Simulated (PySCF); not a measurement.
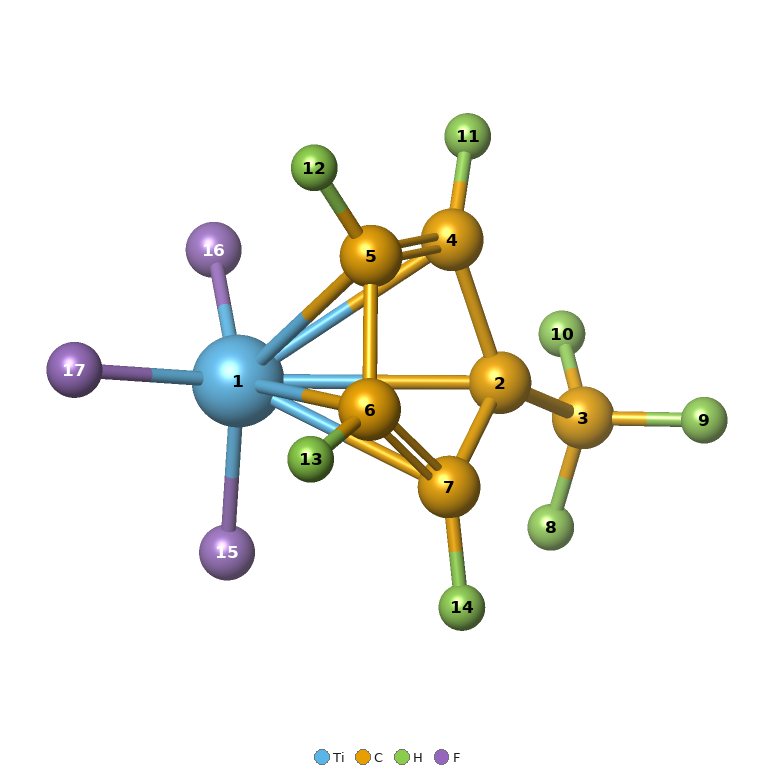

Atoms carry their numbers in the input. The species is neutral and a spin singlet. The geometry was computed by an optimisation with PBE0-D3(BJ)/def2-SVP. No frequency run is at hand to confirm it as a minimum.

Question: Describe the coordination of atom 3.

Answer: C3 has 4 neighbours (C2 at 1.49, H8 at 1.10, H9 at 1.10, H10 at 1.10 Å); the arrangement is tetrahedral.

Question: What is the dihedral angle F16–Ti1–C7–C2?

Answer: 1° in size, that is syn (eclipsed).

Run time: the PBE0-D3(BJ)/def2-SVP geometry optimisation behind this (17 atoms in its input) took 3.2 min (wall time) on 2 threads of AMD EPYC 7R43, with a peak memory of 0.94 GiB. The host was shared, so the time is rough.
